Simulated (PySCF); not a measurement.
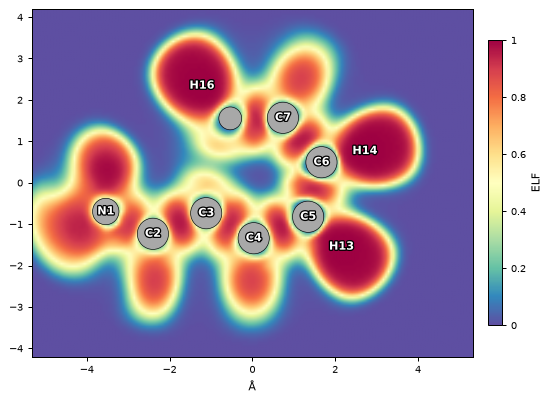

Figure 1: C8H9N (SMILES [H]/N=C\C1=CC=CC=CC1). Electron localisation function on the plane of atoms C5, C6 and H14. Grey discs cover the atomic cores.

Geometry: GFN2-xTB.

Computed with PySCF, PBE0/def2-SVPD, SCF density, gas phase.

| atom | x (Å) | y (Å) | z (Å) |
| --- | --- | --- | --- |
| N | 3.0424 | -0.5468 | -0.6948 |
| C | 2.1762 | 0.3707 | -0.7322 |
| C | 0.8743 | 0.4395 | -0.0844 |
| C | -0.0202 | 1.3891 | -0.4508 |
| C | -1.3927 | 1.4230 | -0.0629 |
| C | -2.1645 | 0.3296 | 0.1538 |
| C | -1.7200 | -1.0270 | 0.0299 |
| C | -0.4831 | -1.4511 | 0.3228 |
| C | 0.4992 | -0.5448 | 0.9871 |
| H | 2.7900 | -1.3540 | -0.1242 |
| H | 2.4288 | 1.2281 | -1.3531 |
| H | 0.3035 | 2.1742 | -1.1233 |
| H | -1.8754 | 2.3921 | -0.0942 |
| H | -3.2286 | 0.4755 | 0.2892 |
| H | -2.4498 | -1.7335 | -0.3442 |
| H | -0.1764 | -2.4613 | 0.0914 |
| H | 1.3663 | -1.0856 | 1.3650 |
| H | 0.0213 | -0.0113 | 1.8133 |

Q: Interpret the plot.

A: The section cuts through N, C and H sites.
C–N (1.26 Å): the ELF peaks at about 0.90 between the atoms; a short, multiple covalent bond.
C–C (1.35 Å): the ELF peaks at about 0.95 between the atoms; a covalent bond.
C–C (1.43 Å): the ELF peaks at about 0.95 between the atoms, as expected for localised, covalent bonding.
C–H (1.08 Å): the ELF climbs to about 1 towards the hydrogen, as it does in any bond to H; an ordinary covalent bond to hydrogen.
The ELF also peaks beside N1, away from the bonds: lone-pair regions.

Cost: the TDDFT PBE0/def2-SVPD run behind this (18 atoms in its input) took 87 s of wall time on one thread of Intel Xeon Platinum 8175M, with a peak memory of 1 GiB. The host was shared, so the time is rough.
